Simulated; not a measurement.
# linear Au chain: one bond drawn out, part 2 of 3

Wanted: the passage from contact to tunnelling in a linear Au chain.

DFT PBEsol, plane waves, PAW; relaxation of a chain's period (the session's first sound run).

So far. Step 2 (Relaxation of atoms and period): The cell's length comes to 2.530 Å with no moment. Step 3 (The wire at its relaxed period): At the computed energy nearest the Fermi level there are 1 channel a spin, and the thermal average gives 1.85 G₀.

### Step 4. Transmission between the leads, stretch of the bond -0.2 Å

This step: DFT PBEsol, plane waves, PAW; transmission of a junction in a chain.

System of this step: linear Au chain. The cell holds 12 atoms: 12 Au. Its edges and angles: a = 7.500 Å, b = 7.500 Å, c = 30.155 Å, α = 90.0°, β = 90.0°, γ = 90.0°. Vacuum lies along a and b. The structure's axis is c.

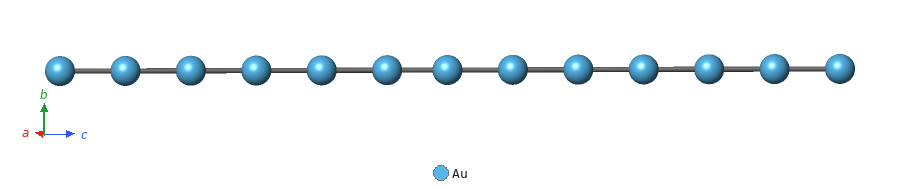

The cell of this step (gold blue). Some periodic images of atoms are drawn too.

The cell is now read as a scatterer between two semi-infinite leads, named by two sites one period apart. The scattering states in its self-consistent potential are matched to the leads' states at each energy. One point across is taken, as for a wire in vacuum.

Contents of input.yaml:

```yaml
crystal:
  lattice:
    - [7.5, 0.0, 0.0]
    - [0.0, 7.5, 0.0]
    - [0.0, 0.0, 30.1552]
  atoms:
    - { symbol: Au, position: [0.5, 0.5, 0.0] }
    - { symbol: Au, position: [0.5, 0.5, 0.08388603] }
    - { symbol: Au, position: [0.5, 0.5, 0.167772059] }
    - { symbol: Au, position: [0.5, 0.5, 0.251658089] }
    - { symbol: Au, position: [0.5, 0.5, 0.335544118] }
    - { symbol: Au, position: [0.5, 0.5, 0.419430148] }
    - { symbol: Au, position: [0.5, 0.5, 0.496683822] }
    - { symbol: Au, position: [0.5, 0.5, 0.580569852] }
    - { symbol: Au, position: [0.5, 0.5, 0.664455882] }
    - { symbol: Au, position: [0.5, 0.5, 0.748341911] }
    - { symbol: Au, position: [0.5, 0.5, 0.832227941] }
    - { symbol: Au, position: [0.5, 0.5, 0.91611397] }
kpoints:
  mp_grid: { grid: [1, 1, 4] }
scf:
  occupations: { method: fermi_dirac, width: 0.05 }
hamiltonian:
  xc: pbesol
output:
  transmission:
    e_range: [-2, 2]
    de: 0.035
    kmesh: [1, 1]
    reduced_basis: true
    leads: [[11, 0]]
  dos: { projected: true, e_range: [-4, 3] }
  write_potential: true
  write_density: true
  volumetric_format: npy
```

The run is started by

```sh
$ dft run input.yaml --threads 4 --pin off --max-ram 8192MiB --backend cpu --events-out ev --progress --plain --runs-dir out
```

Numbers of over 12 decimals in the logs are rounded to 6 here.

The program printed:

```text
[...]
Crystal: 12 atoms, lattice volume = 1696.230 Å³
Basis set: ecut = 420 eV, 33213 PW (Γ)
Bands: 137, of which v1, the nominal top of the filled ones, is band 114 counted from 1 (113 counted from 0)
Symmetry: 16 space group operations
[...]
k-points: 3 of 4
[...]
SCF iter   1: F=—  HF=-156061.864219 eV  |F-HF|=—  |Δ(HF+E_count)|=         —  Δρ=2.40e-3  dr2=2.89e-1  ethr=1.77e-3  ⟨swp⟩=7.7  Hψ=1796  notcnv=0  defer=4
[...]
SCF iter  13: F=-156061.875548 eV  HF=-156061.875548 eV  |F-HF|=2.15e-8  |Δ(HF+E_count)|=   3.14e-8  Δρ=1.16e-6  dr2=5.19e-8  ethr=4.39e-11  ⟨swp⟩=12.3  Hψ=1432  notcnv=0
SCF 1 converged in 13 iterations: F = -156061.875548 eV  dr2 = 5.19e-8
[...]
transmission: 38 of 228 steps passed
transmission: 76 of 228 steps passed
[...]
transmission: 228 of 228 steps passed
WARN: The output density's exchange-correlation potential varies sharply where the density is thin. Do not read a vacuum level from v_tot or v_xc, or from such a field of the output density. On a cell that repeats whose density bears no net charge and no dipole along the vacuum's axis use v_es (v_loc + v_h of the components); under efield.dipole_correction with no amplitude use v_es + v_field, which holds any externa [...]
SCF converged after 13 iterations
Free energy (F): -156061.875548 eV
[...]
Internal energy: -156061.682861 eV  (E = F + TS)
E sigma→0 (E₀):  -156061.779204 eV
Entropy (-TS):   -0.192687 eV (-16.057 meV/atom)
Fermi energy:    -3.424775 eV
[...]
--- Band table (eV) ---
  k-point 0: bands = [... 110 lower, -3.7431, -3.7431, -3.5984, -3.4276, -3.4276, -2.6504, -2.6103, -0.4655, ... 19 higher]
  k-point 1: bands = [... 110 lower, -3.6277, -3.6100, -3.5757, -3.4507, -3.4507, -3.0206, -2.1616, -1.0516, ... 19 higher]
  k-point 2: bands = [... 110 lower, -3.5309, -3.5309, -3.5083, -3.5083, -3.3450, -3.3175, -1.6514, -1.6066, ... 19 higher]
--- Transmission ---
  basis      : 497 plane waves across, 38 finite elements along
  points     : 1, standing for a mesh of 1 x 1
[...]
crystal 0  : Au1, at the sites [11, 0], period 2.5296 Å, over 30.36 Å; its Hamiltonian steps by up to 7.1 meV
[...]
filled         : 12.7 meV over the level at which it is neutral
    channels       : 3.000000e0 a spin
[...]
junction   : crystal 0 to crystal 0, -0.57 to 27.06 Å
    transmission   : 2.991936e0 a spin
    error estimate : 7.301227e-4 a spin from the reduction of the transverse basis, at the most 1.143477e-3 at -1.265000 eV
    conductance    : 2.6652e14 S/m² at 300 K (2.6638e14 on every other energy)
    error estimate : 0.1 % from the energy spacing and 0.0 % from band edges of the leads and from resonances (wavevectors taken as independent; lower de), 0.1 % from the reduction of the transverse basis, 13.8 % from the steps of its leads' Hamiltonians or their offsets (lay more layers), 12.3 % from the distance to neutral
    resistance     : 3.9664e-5 Ω µm² beyond half of each lead's own
```

Elapsed: 51 s, on 4 threads of Intel Xeon Platinum 8375C at 2.90GHz (Ice Lake), shared host; peak memory 3.1 GiB.

This step gave:

```yaml
energy_at_zero_smearing: -156061.7792 eV
transmission_at_the_energy_nearest_the_fermi_level_one_spin: 2.992
channels_at_the_energy_nearest_the_fermi_level_one_spin: 3
step_of_the_lead_s_hamiltonian: 7.1 meV
conductance_of_the_lead_as_this_run_defines_it: 1.956 G₀
conductance_of_the_junction: 1.935 G₀
```

Table of transmission, one spin by energy, zero at the Fermi level:

| energy (eV) | transmission, one spin |
| --- | --- |
| -2.000 | 2.66 |
| -1.510 | 4.32 |
| -1.125 | 5.42 |
| -0.985 | 3.68 |
| -0.495 | 3.69 |
| -0.005 | 2.99 |
| 0.485 | 0.995 |
| 1.010 | 0.995 |
| 1.500 | 0.996 |

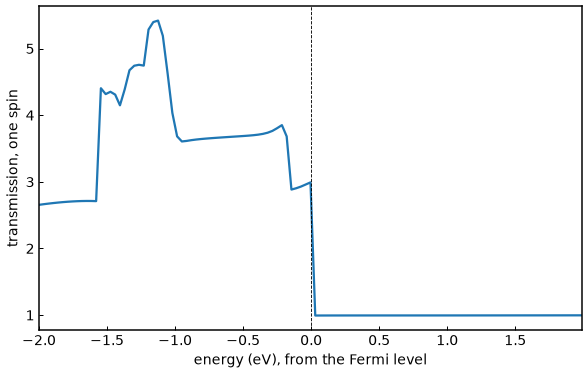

Transmission, one spin against energy.

The open channels of the lead, one spin by energy, zero at the Fermi level:

```csv
energy (eV),"open channels of the lead, one spin"
-2.0000,3
-1.7550,3
-1.5100,5
-1.2650,5
-0.9850,6
-0.7400,4
-0.4950,4
-0.2500,4
-0.0050,3
0.2400,1
0.4850,1
0.7650,1
1.0100,1
1.2550,1
1.5000,1
1.7450,1
```

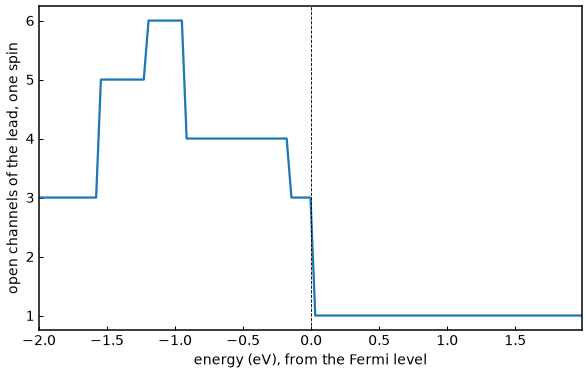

Open channels of the lead, one spin against energy.

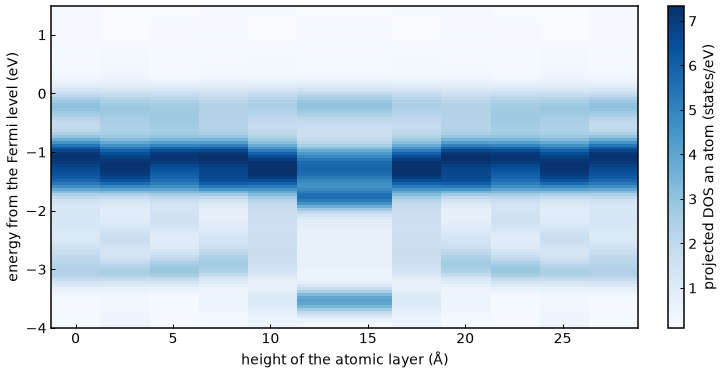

Projected DOS an atom over height of the atomic layer and energy from the Fermi level. Layers: Au Au Au Au Au Au Au Au Au Au Au Au (hydrogen named only where alone); broadened by a Gaussian of 0.15 eV, since few k-points sample the long cell.

By hand: the program gives 2.6652 × 10^14 S/m² over the cell's cross-section of 56.25 Å² = 5.625 × 10^-19 m², so one cell conducts 1.499 × 10^-4 S. Divided by G0 = 2e²/h = 7.748 × 10^-5 S this is 1.93 G0, a resistance of 6.67 kΩ.

The conductance is 1.93 G₀, with 3 channels a spin open in the lead; the transmission at the nearest energy alone would give 2.99 G₀, so T(E) varies within the thermal window. The lead alone conducts 1.96 G₀, not 3, since a band edge lies within the thermal window. The lead's Hamiltonian steps by 7.1 meV, which the program lets pass, though it counts in the error estimate. The largest term of the program's error estimate is 14 %.

### Step 5. Transmission, stretch of the bond 0.3 Å

The bond is now opened by 0.3 Å, the other bonds kept.

The cell differs from the one that the last finished run ended in (c 30.155 → 30.655 Å).

input.yaml, the sections that differ from step 4:

```yaml
crystal:
  lattice:
    - [7.5, 0.0, 0.0]
    - [0.0, 7.5, 0.0]
    - [0.0, 0.0, 30.6552]
  atoms:
    - { symbol: Au, position: [0.5, 0.5, 0.0] }
    - { symbol: Au, position: [0.5, 0.5, 0.082517811] }
    - { symbol: Au, position: [0.5, 0.5, 0.165035622] }
    - { symbol: Au, position: [0.5, 0.5, 0.247553433] }
    - { symbol: Au, position: [0.5, 0.5, 0.330071244] }
    - { symbol: Au, position: [0.5, 0.5, 0.412589055] }
    - { symbol: Au, position: [0.5, 0.5, 0.504893134] }
    - { symbol: Au, position: [0.5, 0.5, 0.587410945] }
    - { symbol: Au, position: [0.5, 0.5, 0.669928756] }
    - { symbol: Au, position: [0.5, 0.5, 0.752446567] }
    - { symbol: Au, position: [0.5, 0.5, 0.834964378] }
    - { symbol: Au, position: [0.5, 0.5, 0.917482189] }
# kpoints, scf, hamiltonian, output: as in step 4
```

The program printed:

```text
[...]
Crystal: 12 atoms, lattice volume = 1724.355 Å³
Basis set: ecut = 420 eV, 33767 PW (Γ)
Bands: 137, of which v1, the nominal top of the filled ones, is band 114 counted from 1 (113 counted from 0)
Symmetry: 16 space group operations
[...]
k-points: 3 of 4
[...]
SCF iter   1: F=—  HF=-156061.877775 eV  |F-HF|=—  |Δ(HF+E_count)|=         —  Δρ=2.06e-3  dr2=1.45e-1  ethr=1.77e-3  ⟨swp⟩=6.7  Hψ=1644  notcnv=0  defer=5
[...]
SCF iter  14: F=-156061.887021 eV  HF=-156061.887021 eV  |F-HF|=6.17e-9  |Δ(HF+E_count)|=   2.84e-8  Δρ=9.16e-7  dr2=2.25e-8  ethr=4.39e-11  ⟨swp⟩=13.3  Hψ=1493  notcnv=0
SCF 1 converged in 14 iterations: F = -156061.887021 eV  dr2 = 2.25e-8
[...]
transmission: 39 of 234 steps passed
transmission: 78 of 234 steps passed
[...]
transmission: 234 of 234 steps passed
[...]
SCF converged after 14 iterations
Free energy (F): -156061.887021 eV
[...]
Internal energy: -156061.692887 eV  (E = F + TS)
E sigma→0 (E₀):  -156061.789954 eV
Entropy (-TS):   -0.194135 eV (-16.178 meV/atom)
Fermi energy:    -3.508422 eV
[...]
--- Band table (eV) ---
  k-point 0: bands = [... 110 lower, -3.7941, -3.7576, -3.6743, -3.5259, -3.5259, -2.7342, -2.6480, -0.6298, ... 19 higher]
  k-point 1: bands = [... 110 lower, -3.7038, -3.6851, -3.5992, -3.5459, -3.5459, -3.0663, -2.2413, -1.1730, ... 19 higher]
  k-point 2: bands = [... 110 lower, -3.6249, -3.6249, -3.5910, -3.5910, -3.3936, -3.3359, -1.7785, -1.6808, ... 19 higher]
--- Transmission ---
  basis      : 497 plane waves across, 39 finite elements along
  points     : 1, standing for a mesh of 1 x 1
[...]
filled         : 26.1 meV over the level at which it is neutral
    channels       : 1.000000e0 a spin
[...]
junction   : crystal 0 to crystal 0, -0.57 to 27.56 Å
    transmission   : 9.663091e-1 a spin
[...]
conductance    : 2.2262e14 S/m² at 300 K (2.2254e14 on every other energy)
[...]
resistance     : 1.8634e-4 Ω µm² beyond half of each lead's own
```

It took 42 s on 4 threads; peak memory 3.1 GiB; 2.6 min of CPU time.

This step gave:

```
energy at zero smearing                                      : -156061.7900 eV
transmission at the energy nearest the Fermi level, one spin : 0.9663
channels at the energy nearest the Fermi level, one spin     : 1
step of the lead's Hamiltonian                               : 9.2 meV
conductance of the lead as this run defines it               : 1.686 G₀
conductance of the junction                                  : 1.616 G₀
```

Table of transmission, one spin by energy, zero at the Fermi level:

```
energy (eV)  transmission, one spin
     -2.000                    2.04
     -1.790                    2.17
     -1.615                    2.27
     -1.405                    2.56
     -1.195                    3.39
     -0.985                    4.06
     -0.810                    3.05
     -0.600                    3.17
     -0.390                    3.25
     -0.215                    3.50
     -0.005                   0.966
      0.205                   0.972
      0.415                   0.973
      0.590                   0.973
      0.800                   0.973
      1.010                   0.974
      1.185                   0.975
      1.395                   0.977
      1.605                   0.978
      1.815                   0.980
```

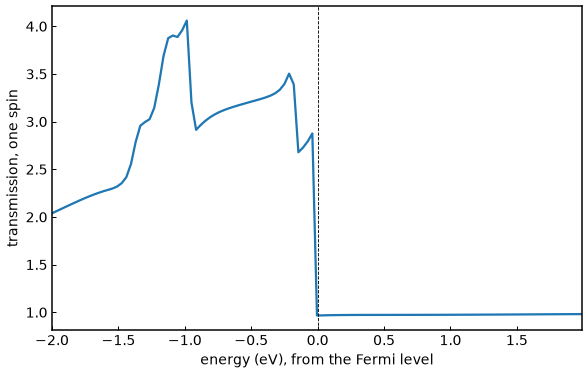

Transmission, one spin, plotted against energy.

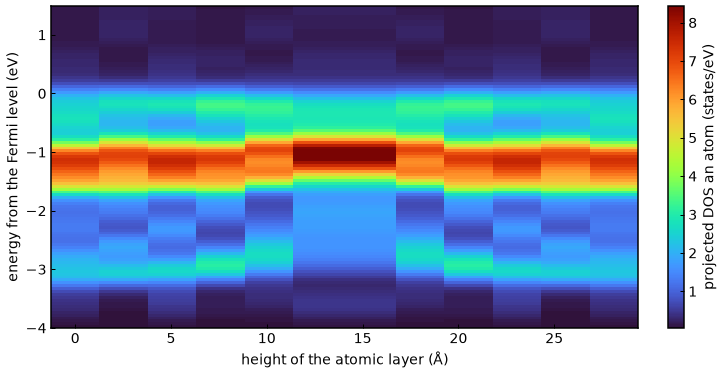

Projected DOS an atom over height of the atomic layer and energy from the Fermi level. Layers: Au Au Au Au Au Au Au Au Au Au Au Au (hydrogen named only where alone); broadened by a Gaussian of 0.15 eV, since few k-points sample the long cell.

The conductance is 1.62 G₀, with 1 channel a spin open in the lead; the transmission at the nearest energy alone would give 0.966 G₀, so T(E) varies within the thermal window. The conductance is 0.84 times that of the last run that gave one. The lead's Hamiltonian steps by 9.2 meV, which the program lets pass, though it counts in the error estimate. The largest term of the program's error estimate is 28 %.

### Step 6. Transmission, stretch of the bond 0.7 Å

The bond is now opened by 0.7 Å, the other bonds kept.

The cell differs from the one that the last finished run ended in (c 30.655 → 31.055 Å).

input.yaml, the sections that differ from step 5:

```yaml
crystal:
  lattice:
    - [7.5, 0.0, 0.0]
    - [0.0, 7.5, 0.0]
    - [0.0, 0.0, 31.0552]
  atoms:
    - { symbol: Au, position: [0.5, 0.5, 0.0] }
    - { symbol: Au, position: [0.5, 0.5, 0.081454958] }
    - { symbol: Au, position: [0.5, 0.5, 0.162909915] }
    - { symbol: Au, position: [0.5, 0.5, 0.244364873] }
    - { symbol: Au, position: [0.5, 0.5, 0.32581983] }
    - { symbol: Au, position: [0.5, 0.5, 0.407274788] }
    - { symbol: Au, position: [0.5, 0.5, 0.511270254] }
    - { symbol: Au, position: [0.5, 0.5, 0.592725212] }
    - { symbol: Au, position: [0.5, 0.5, 0.67418017] }
    - { symbol: Au, position: [0.5, 0.5, 0.755635127] }
    - { symbol: Au, position: [0.5, 0.5, 0.837090085] }
    - { symbol: Au, position: [0.5, 0.5, 0.918545042] }
# kpoints, scf, hamiltonian, output: as in step 5
```

The program printed:

```text
[...]
Crystal: 12 atoms, lattice volume = 1746.855 Å³
Basis set: ecut = 420 eV, 34199 PW (Γ)
Bands: 137, of which v1, the nominal top of the filled ones, is band 114 counted from 1 (113 counted from 0)
Symmetry: 16 space group operations
[...]
k-points: 3 of 4
[...]
basis      : 497 plane waves across, 40 finite elements along
  points     : 1, standing for a mesh of 1 x 1
[...]
filled         : 31.7 meV over the level at which it is neutral
    channels       : 1.000000e0 a spin
[...]
junction   : crystal 0 to crystal 0, -0.57 to 27.96 Å
    transmission   : 7.939908e-1 a spin
[...]
conductance    : 1.5837e14 S/m² at 300 K (1.5748e14 on every other energy)
[...]
resistance     : 1.7282e-3 Ω µm² beyond half of each lead's own
[key lines of the parts left out:]
SCF converged after 14 iterations
Free energy (F): -156061.437895 eV
Fermi energy:    -3.541827 eV
```

Wall time 38 s (4 threads); peak memory 3.1 GiB.

The transmission, one spin by energy, zero at the Fermi level:

```csv
energy (eV),"transmission, one spin"
-2.000,0.678
-1.790,0.770
-1.615,0.858
-1.405,0.934
-1.195,1.06
-1.090,1.45
-0.985,1.30
-0.810,1.28
-0.600,1.41
-0.390,1.56
-0.215,1.90
-0.040,2.15
-0.005,0.794
0.205,0.812
0.415,0.813
0.590,0.813
0.800,0.816
1.010,0.821
1.185,0.828
1.395,0.837
1.605,0.848
1.815,0.859
```

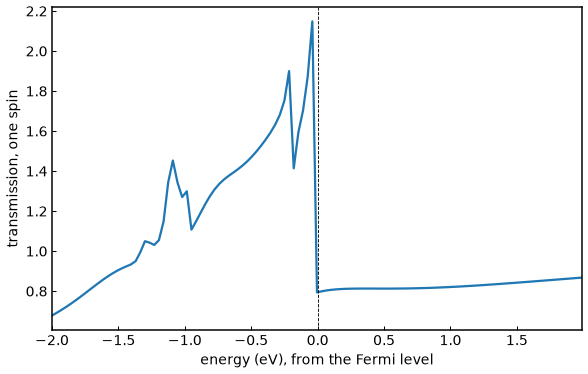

Transmission, one spin against energy.

The conductance is 1.15 G₀, with 1 channel a spin open in the lead; the transmission at the nearest energy alone would give 0.794 G₀, so T(E) varies within the thermal window. The conductance is 0.71 times that of the last run that gave one. The lead's Hamiltonian steps by 19.3 meV, which the program lets pass, though it counts in the error estimate. The largest term of the program's error estimate is 41 %.

### Step 7. The open system, stretch of the bond 1.2 Å

The bond is now opened by 1.2 Å, the other bonds kept.

The cell differs from the one that the last finished run ended in (c 31.055 → 31.555 Å).

input.yaml, the sections that differ from step 6:

```yaml
crystal:
  lattice:
    - [7.5, 0.0, 0.0]
    - [0.0, 7.5, 0.0]
    - [0.0, 0.0, 31.5552]
  atoms:
    - { symbol: Au, position: [0.5, 0.5, 0.0] }
    - { symbol: Au, position: [0.5, 0.5, 0.080164284] }
    - { symbol: Au, position: [0.5, 0.5, 0.160328567] }
    - { symbol: Au, position: [0.5, 0.5, 0.240492851] }
    - { symbol: Au, position: [0.5, 0.5, 0.320657134] }
    - { symbol: Au, position: [0.5, 0.5, 0.400821418] }
    - { symbol: Au, position: [0.5, 0.5, 0.519014299] }
    - { symbol: Au, position: [0.5, 0.5, 0.599178582] }
    - { symbol: Au, position: [0.5, 0.5, 0.679342866] }
    - { symbol: Au, position: [0.5, 0.5, 0.759507149] }
    - { symbol: Au, position: [0.5, 0.5, 0.839671433] }
    - { symbol: Au, position: [0.5, 0.5, 0.919835716] }
# kpoints, scf, hamiltonian, output: as in step 6
```

The program printed:

```text
[...]
Crystal: 12 atoms, lattice volume = 1774.980 Å³
Basis set: ecut = 420 eV, 34665 PW (Γ)
Bands: 137, of which v1, the nominal top of the filled ones, is band 114 counted from 1 (113 counted from 0)
Symmetry: 16 space group operations
[...]
k-points: 3 of 4
[...]
basis      : 497 plane waves across, 40 finite elements along
  points     : 1, standing for a mesh of 1 x 1
[...]
filled         : 33.3 meV over the level at which it is neutral
    channels       : 1.000000e0 a spin
[...]
junction   : crystal 0 to crystal 0, -0.57 to 28.46 Å
    transmission   : 4.610703e-1 a spin
[...]
conductance    : 7.6838e13 S/m² at 300 K (7.6199e13 on every other energy)
[...]
resistance     : 8.3320e-3 Ω µm² beyond half of each lead's own
[key lines of the parts left out:]
SCF converged after 16 iterations
Free energy (F): -156061.099613 eV
Fermi energy:    -3.572756 eV
```

Elapsed: 35 s, on 4 threads; peak memory 3.2 GiB.

The conductance is 0.558 G₀, with 1 channel a spin open in the lead; the transmission at the nearest energy alone would give 0.461 G₀, so T(E) varies within the thermal window. The conductance is 0.49 times that of the last run that gave one. The lead's Hamiltonian steps by 29.7 meV, which the program calls too much for a lead. The largest term of the program's error estimate is 46 %.

### Step 8. The open system, stretch of the bond 1.8 Å

The bond is now opened by 1.8 Å, the other bonds kept.

The cell differs from the one that the last finished run ended in (c 31.555 → 32.155 Å).

Contents of input.yaml:

```yaml
crystal:
  lattice:
    - [7.5, 0.0, 0.0]
    - [0.0, 7.5, 0.0]
    - [0.0, 0.0, 32.1552]
  atoms:
    - { symbol: Au, position: [0.5, 0.5, 0.0] }
    - { symbol: Au, position: [0.5, 0.5, 0.078668458] }
    - { symbol: Au, position: [0.5, 0.5, 0.157336916] }
    - { symbol: Au, position: [0.5, 0.5, 0.236005374] }
    - { symbol: Au, position: [0.5, 0.5, 0.314673832] }
    - { symbol: Au, position: [0.5, 0.5, 0.39334229] }
    - { symbol: Au, position: [0.5, 0.5, 0.527989252] }
    - { symbol: Au, position: [0.5, 0.5, 0.60665771] }
    - { symbol: Au, position: [0.5, 0.5, 0.685326168] }
    - { symbol: Au, position: [0.5, 0.5, 0.763994626] }
    - { symbol: Au, position: [0.5, 0.5, 0.842663084] }
    - { symbol: Au, position: [0.5, 0.5, 0.921331542] }
kpoints:
  mp_grid: { grid: [1, 1, 4] }
scf:
  occupations: { method: fermi_dirac, width: 0.05 }
hamiltonian:
  xc: pbesol
output:
  transmission:
    e_range: [-2, 2]
    de: 0.035
    kmesh: [1, 1]
    reduced_basis: true
    leads: [[11, 0]]
  dos: { projected: true, e_range: [-4, 3] }
  write_potential: true
  write_density: true
  volumetric_format: npy
  elf: true
```

The program printed:

```text
[...]
Crystal: 12 atoms, lattice volume = 1808.730 Å³
Basis set: ecut = 420 eV, 35451 PW (Γ)
Bands: 137, of which v1, the nominal top of the filled ones, is band 114 counted from 1 (113 counted from 0)
Symmetry: 16 space group operations
[...]
k-points: 3 of 4
[...]
basis      : 497 plane waves across, 41 finite elements along
  points     : 1, standing for a mesh of 1 x 1
[...]
filled         : 32.4 meV over the level at which it is neutral
    channels       : 1.000000e0 a spin
[...]
junction   : crystal 0 to crystal 0, -0.57 to 29.06 Å
    transmission   : 1.559533e-1 a spin
[...]
conductance    : 2.3472e13 S/m² at 300 K (2.3362e13 on every other energy)
[...]
resistance     : 3.7938e-2 Ω µm² beyond half of each lead's own
[key lines of the parts left out:]
SCF converged after 17 iterations
Free energy (F): -156060.952703 eV
Fermi energy:    -3.606318 eV
```

Wall time 44 s (4 threads); peak memory 3.2 GiB; 2.7 min of CPU time.

The conductance is 0.170 G₀, with 1 channel a spin open in the lead. The conductance is 0.31 times that of the last run that gave one. The lead's Hamiltonian steps by 36.6 meV, which the program calls too much for a lead. The largest term of the program's error estimate is 29 %.

[end of part 2 of 3]

[Logs are printed without paths, hosts, clocks, repeated set-up lines and the standing remarks that a program may print on its own settings, such as how far it seeks lower states.]

[Hosts, paths, dates, database ids (printed as entryN), source tags and the programs' standing remarks are cut or masked in the printed files.]
